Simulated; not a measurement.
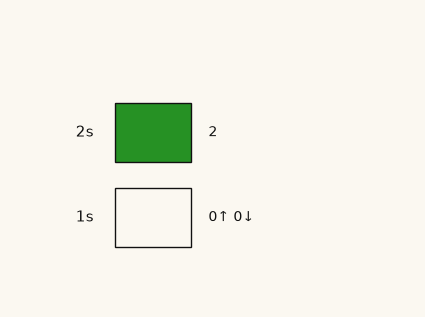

Fig. 1: The outer shells as the input fills them: a box for each of the 2l + 1 orbitals, shaded by the share of the shell that is filled, up spin in the upper half and down spin in the lower, with the electron count at the right.

Atomic calculation for C⁴⁺

- system: C⁴⁺, configuration 2s2 1s0 1s0.
- method: scalar-relativistic Kohn-Sham, SCAN, spin-polarised, spherical densities, finite nucleus (a radial solver)

### The input
```
Z 6
configuration 2s2 1s0 1s0
relativity scalar-relativistic
functional scan,scan
spin polarised
nucleus finite rms 2.4702 fm
c 137.035999084
```

Energies in input and log are in hartree, lengths in bohr (the nuclear radius in fm).

### Output
```
1s      1   0.0000         -16.33612626
1s      2   0.0000         -16.33612626
Etot 6.200755932114532e+42
Ekin 1.4441313615292473e+21
Encl -3.997029555178126e+21
Eh 6.200755932114556e+42
Exc -2.4138558088807023e+28
err 6.3985723336731185e+31
it 57
```

### What the run reported

- outcome: not converged
- total energy: 6200755932114532215870656468444883082805248.0000 hartree
- kinetic energy: 1444131361529247301632.0000 hartree
- electron–nucleus energy: −3997029555178126180352.0000 hartree
- Hartree energy: 6200755932114555736731402890670106166165504.0000 hartree
- exchange–correlation energy: −24138558088807023000575541248.0000 hartree
- SCF iterations: 57
- hardware: 1 CPU thread, shared host

### What went wrong

The run did not meet its convergence test in 57 iterations, so its last values are not results.

Run time: the run behind this lasted 0.41 s of wall time on one thread (processor not recorded).
